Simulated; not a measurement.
# Geometry relaxation, with input and output: CH6BClSn (part 2 of 2)

CH6BClSn, SMILES ClB[CH2][SnH3]; RKS PBE0-D4/def2-TZVP. The geometry: PBE-D4/def2-SVP start.

Geometry of the input (Å):
```
Cl -2.0341  1.3697  -1.2569
B  -1.2201  0.9437  0.2633
C  0.3095  0.8852  0.3491
Sn 0.7456  -1.2017  -0.2713
H  -1.9480  0.6390  1.1877
H  0.7291  0.9543  1.3713
H  0.8805  1.4980  -0.3750
H  0.6586  -1.2843  -1.9908
H  -0.3810  -2.2948  0.4436
H  2.3431  -1.5603  0.2820
```

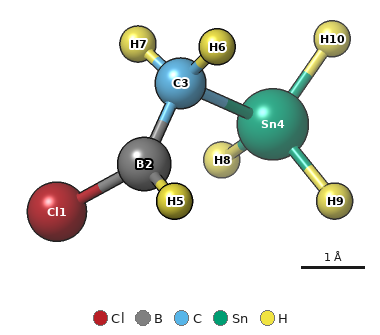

**Figure 1.** The geometry at step 13 of the log (ball-and-stick view, seen at a tilt; atoms are numbered from 1 in the order of the input).

### Trajectory as extended XYZ, continued
```
10
Properties=species:S:1:pos:R:3:forces:R:3 step=6 energy=-20160.66371
Cl   -2.0204    1.3865   -1.2391    0.0142  -0.0082   0.0291
B    -1.2138    0.9405    0.2656   -0.0188   0.0197  -0.0378
C     0.3016    0.8584    0.3404    0.0043  -0.0021   0.0059
Sn    0.7463   -1.1926   -0.2675   -0.0007   0.0012   0.0014
H    -1.9314    0.6474    1.1736   -0.0015  -0.0051   0.0037
H     0.7169    0.9343    1.3461    0.0004  -0.0017   0.0046
H     0.8587    1.4692   -0.3707   -0.0001   0.0016  -0.0052
H     0.6627   -1.2811   -1.9654   -0.0006  -0.0018  -0.0044
H    -0.3619   -2.2773    0.4400   -0.0014  -0.0036   0.0020
H     2.3245   -1.5365    0.2801    0.0042   0.0001   0.0007
10
Properties=species:S:1:pos:R:3:forces:R:3 step=7 energy=-20160.66376
Cl   -2.0202    1.3895   -1.2377   -0.0011   0.0015  -0.0022
B    -1.2144    0.9416    0.2648   -0.0047   0.0069  -0.0054
C     0.3010    0.8581    0.3403    0.0049  -0.0039   0.0040
Sn    0.7464   -1.1928   -0.2673    0.0000  -0.0015   0.0003
H    -1.9323    0.6478    1.1726    0.0011  -0.0041   0.0032
H     0.7161    0.9331    1.3462   -0.0005   0.0007   0.0009
H     0.8586    1.4686   -0.3710   -0.0002   0.0014  -0.0006
H     0.6625   -1.2828   -1.9654   -0.0009  -0.0008  -0.0011
H    -0.3603   -2.2790    0.4409    0.0002  -0.0008   0.0011
H     2.3256   -1.5353    0.2796    0.0011   0.0007  -0.0003
10
Properties=species:S:1:pos:R:3:forces:R:3 step=8 energy=-20160.66378
Cl   -2.0186    1.3994   -1.2379    0.0006   0.0017  -0.0020
B    -1.2142    0.9412    0.2620   -0.0066  -0.0017  -0.0023
C     0.3013    0.8590    0.3402    0.0035  -0.0014   0.0021
Sn    0.7474   -1.1922   -0.2660   -0.0032  -0.0056  -0.0040
H    -1.9325    0.6372    1.1662    0.0007   0.0021   0.0019
H     0.7132    0.9327    1.3475    0.0019  -0.0006   0.0006
H     0.8600    1.4716   -0.3683    0.0016   0.0005  -0.0002
H     0.6557   -1.2882   -1.9636    0.0015   0.0029   0.0006
H    -0.3577   -2.2763    0.4478    0.0009  -0.0023   0.0036
H     2.3284   -1.5356    0.2752   -0.0009   0.0046  -0.0003
10
Properties=species:S:1:pos:R:3:forces:R:3 step=9 energy=-20160.66381
Cl   -2.0167    1.4070   -1.2386   -0.0010   0.0025  -0.0052
B    -1.2144    0.9421    0.2600    0.0009  -0.0067   0.0051
C     0.3010    0.8573    0.3401   -0.0082   0.0031   0.0023
Sn    0.7459   -1.1941   -0.2660    0.0051   0.0047  -0.0003
H    -1.9336    0.6348    1.1626   -0.0003   0.0044  -0.0004
H     0.7113    0.9293    1.3482    0.0019  -0.0011  -0.0004
H     0.8615    1.4702   -0.3668    0.0025  -0.0017   0.0001
H     0.6520   -1.2889   -1.9636   -0.0022  -0.0031   0.0040
H    -0.3536   -2.2794    0.4550    0.0020  -0.0003  -0.0031
H     2.3297   -1.5295    0.2721   -0.0007  -0.0017  -0.0022
10
Properties=species:S:1:pos:R:3:forces:R:3 step=10 energy=-20160.66384
Cl   -2.0154    1.4090   -1.2401   -0.0001  -0.0002  -0.0036
B    -1.2151    0.9431    0.2594    0.0023   0.0016   0.0074
C     0.3002    0.8569    0.3411   -0.0076  -0.0036   0.0003
Sn    0.7460   -1.1943   -0.2656    0.0059   0.0000  -0.0021
H    -1.9355    0.6388    1.1622   -0.0002   0.0007  -0.0029
H     0.7098    0.9283    1.3496    0.0004  -0.0004  -0.0011
H     0.8620    1.4692   -0.3653    0.0012  -0.0013   0.0007
H     0.6494   -1.2910   -1.9629   -0.0020   0.0002   0.0025
H    -0.3497   -2.2835    0.4554    0.0014   0.0037   0.0001
H     2.3314   -1.5276    0.2691   -0.0013  -0.0007  -0.0013
10
Properties=species:S:1:pos:R:3:forces:R:3 step=11 energy=-20160.66389
Cl   -2.0088    1.4120   -1.2454    0.0031   0.0000   0.0021
B    -1.2158    0.9443    0.2578   -0.0041  -0.0023  -0.0007
C     0.2989    0.8547    0.3444   -0.0040  -0.0029  -0.0085
Sn    0.7474   -1.1946   -0.2655   -0.0014   0.0011  -0.0021
H    -1.9415    0.6418    1.1567    0.0013   0.0000   0.0018
H     0.7071    0.9233    1.3535   -0.0017   0.0047   0.0063
H     0.8622    1.4681   -0.3597    0.0072   0.0016   0.0008
H     0.6388   -1.2922   -1.9619   -0.0004  -0.0006   0.0004
H    -0.3419   -2.2841    0.4641   -0.0003  -0.0022   0.0011
H     2.3367   -1.5246    0.2591    0.0002   0.0008  -0.0011
10
Properties=species:S:1:pos:R:3:forces:R:3 step=12 energy=-20160.66396
Cl   -1.9992    1.4267   -1.2523    0.0056  -0.0035   0.0062
B    -1.2170    0.9460    0.2526   -0.0033   0.0014   0.0027
C     0.2972    0.8520    0.3484   -0.0078  -0.0031  -0.0156
Sn    0.7480   -1.1958   -0.2642   -0.0008  -0.0020  -0.0030
H    -1.9492    0.6403    1.1453    0.0027  -0.0006  -0.0018
H     0.6995    0.9166    1.3601   -0.0030   0.0047   0.0069
H     0.8654    1.4671   -0.3504    0.0086   0.0012   0.0029
H     0.6200   -1.2988   -1.9592   -0.0002   0.0005   0.0032
H    -0.3271   -2.2890    0.4810    0.0017  -0.0001   0.0003
H     2.3455   -1.5165    0.2418   -0.0033   0.0015  -0.0017
10
Properties=species:S:1:pos:R:3:forces:R:3 step=13 energy=-20160.66401
Cl   -1.9777    1.4557   -1.2680    0.0117  -0.0080   0.0208
B    -1.2190    0.9509    0.2415   -0.0007  -0.0066   0.0016
C     0.2937    0.8467    0.3570   -0.0156   0.0061  -0.0209
Sn    0.7482   -1.1981   -0.2615    0.0046  -0.0154  -0.0042
H    -1.9651    0.6369    1.1205    0.0077   0.0059  -0.0111
H     0.6827    0.9028    1.3747   -0.0063   0.0031   0.0003
H     0.8738    1.4649   -0.3296    0.0059  -0.0040   0.0102
H     0.5781   -1.3115   -1.9531    0.0010   0.0017   0.0168
H    -0.2949   -2.3009    0.5174    0.0110   0.0133  -0.0074
H     2.3632   -1.4986    0.2042   -0.0192   0.0038  -0.0061
10
Properties=species:S:1:pos:R:3:forces:R:3 step=14 energy=-20160.66406
Cl   -1.9791    1.4504   -1.2671    0.0079  -0.0080   0.0146
B    -1.2185    0.9491    0.2423    0.0004   0.0057   0.0021
C     0.2943    0.8472    0.3564   -0.0119   0.0039  -0.0155
Sn    0.7482   -1.1978   -0.2621    0.0024  -0.0074  -0.0019
H    -1.9632    0.6379    1.1231    0.0059   0.0005  -0.0088
H     0.6836    0.9045    1.3739   -0.0044   0.0009   0.0002
H     0.8738    1.4653   -0.3308    0.0033  -0.0033   0.0074
H     0.5814   -1.3093   -1.9536    0.0003   0.0005   0.0094
H    -0.2986   -2.2980    0.5140    0.0067   0.0057  -0.0041
H     2.3611   -1.5006    0.2067   -0.0105   0.0016  -0.0034
10
Properties=species:S:1:pos:R:3:forces:R:3 step=15 energy=-20160.66410
Cl   -1.9766    1.4449   -1.2700    0.0022   0.0005   0.0078
B    -1.2177    0.9500    0.2420   -0.0018  -0.0072  -0.0099
C     0.2945    0.8481    0.3576   -0.0010   0.0061   0.0006
Sn    0.7477   -1.1966   -0.2621   -0.0015  -0.0034  -0.0025
H    -1.9633    0.6386    1.1216    0.0024   0.0034  -0.0007
H     0.6811    0.9047    1.3763   -0.0001  -0.0006  -0.0011
H     0.8766    1.4665   -0.3271   -0.0003  -0.0028   0.0028
H     0.5765   -1.3087   -1.9522   -0.0006   0.0024  -0.0030
H    -0.2962   -2.2974    0.5150   -0.0033  -0.0010   0.0040
H     2.3605   -1.5014    0.2018    0.0041   0.0027   0.0019
10
Properties=species:S:1:pos:R:3:forces:R:3 step=16 energy=-20160.66412
Cl   -1.9755    1.4486   -1.2705    0.0005   0.0003  -0.0003
B    -1.2177    0.9495    0.2402    0.0006  -0.0005   0.0024
C     0.2943    0.8476    0.3578   -0.0015  -0.0002   0.0002
Sn    0.7475   -1.1974   -0.2619    0.0001   0.0014   0.0006
H    -1.9637    0.6373    1.1191    0.0008   0.0002  -0.0013
H     0.6794    0.9029    1.3771   -0.0009  -0.0008  -0.0009
H     0.8780    1.4658   -0.3254    0.0006  -0.0002  -0.0004
H     0.5731   -1.3091   -1.9519   -0.0005  -0.0004  -0.0006
H    -0.2943   -2.2978    0.5190    0.0000  -0.0002   0.0004
H     2.3620   -1.4986    0.1995    0.0004   0.0004  -0.0001
10
Properties=species:S:1:pos:R:3:forces:R:3 step=17 energy=-20160.66415
Cl   -1.9667    1.4584   -1.2768    0.0004  -0.0007   0.0002
B    -1.2181    0.9505    0.2355    0.0015   0.0040   0.0026
C     0.2931    0.8457    0.3613    0.0015   0.0013   0.0024
Sn    0.7478   -1.1979   -0.2612    0.0000  -0.0026   0.0008
H    -1.9694    0.6357    1.1091    0.0010  -0.0008  -0.0029
H     0.6719    0.8972    1.3833   -0.0011  -0.0016  -0.0046
H     0.8821    1.4654   -0.3161   -0.0034  -0.0014   0.0011
H     0.5558   -1.3144   -1.9492    0.0007   0.0004   0.0024
H    -0.2820   -2.3001    0.5334    0.0027   0.0008  -0.0010
H     2.3685   -1.4917    0.1838   -0.0033   0.0006  -0.0010
10
Properties=species:S:1:pos:R:3:forces:R:3 step=18 energy=-20160.66415
Cl   -1.9590    1.4668   -1.2823    0.0006  -0.0002   0.0027
B    -1.2185    0.9521    0.2317    0.0021   0.0004  -0.0016
C     0.2919    0.8439    0.3640    0.0017   0.0052   0.0067
Sn    0.7473   -1.1987   -0.2604    0.0035  -0.0033  -0.0001
H    -1.9744    0.6349    1.1004    0.0012   0.0008  -0.0029
H     0.6658    0.8918    1.3882   -0.0012  -0.0009  -0.0068
H     0.8855    1.4647   -0.3086   -0.0057  -0.0042   0.0024
H     0.5416   -1.3177   -1.9467   -0.0004  -0.0015   0.0052
H    -0.2704   -2.3037    0.5463    0.0028   0.0033  -0.0042
H     2.3733   -1.4853    0.1704   -0.0045   0.0004  -0.0015
10
Properties=species:S:1:pos:R:3:forces:R:3 step=19 energy=-20160.66416
Cl   -1.9586    1.4683   -1.2824    0.0010  -0.0007   0.0026
B    -1.2186    0.9523    0.2314    0.0011   0.0013  -0.0010
C     0.2918    0.8439    0.3643    0.0013   0.0028   0.0043
Sn    0.7477   -1.1987   -0.2601    0.0014  -0.0041  -0.0012
H    -1.9748    0.6348    1.0997    0.0009   0.0003  -0.0025
H     0.6655    0.8915    1.3884   -0.0010  -0.0004  -0.0051
H     0.8855    1.4647   -0.3081   -0.0042  -0.0030   0.0019
H     0.5403   -1.3192   -1.9461    0.0009   0.0003   0.0034
H    -0.2696   -2.3042    0.5462    0.0029   0.0032  -0.0013
H     2.3739   -1.4845    0.1697   -0.0042   0.0002  -0.0013
10
Properties=species:S:1:pos:R:3:forces:R:3 step=20 energy=-20160.66416
Cl   -1.9585    1.4689   -1.2822    0.0008  -0.0004   0.0017
B    -1.2186    0.9524    0.2314    0.0005   0.0007  -0.0011
C     0.2917    0.8438    0.3643    0.0015   0.0011   0.0025
Sn    0.7478   -1.1987   -0.2601    0.0003  -0.0027  -0.0006
H    -1.9750    0.6347    1.0995    0.0004   0.0001  -0.0013
H     0.6654    0.8914    1.3884   -0.0005   0.0000  -0.0030
H     0.8852    1.4646   -0.3081   -0.0027  -0.0013   0.0011
H     0.5404   -1.3196   -1.9459    0.0005   0.0006   0.0015
H    -0.2692   -2.3041    0.5464    0.0014   0.0016  -0.0003
H     2.3739   -1.4846    0.1695   -0.0021   0.0004  -0.0005
```

### Key numbers

```csv
quantity,value
outcome,converged
total energy,−20160.6642 eV
mean-field energy,−20160.4669 eV
dispersion energy,−0.1973 eV
SCF solution under orbital rotations,stable
largest force (length of the vector) at the end,0.003 eV/Å
dipole moment,1.87 D
hardware,"4 threads of Arm Neoverse V1, 23 GiB of memory available, shared host"
wall time,63 s (CPU time 4 min)
peak memory,0.5 GiB
```
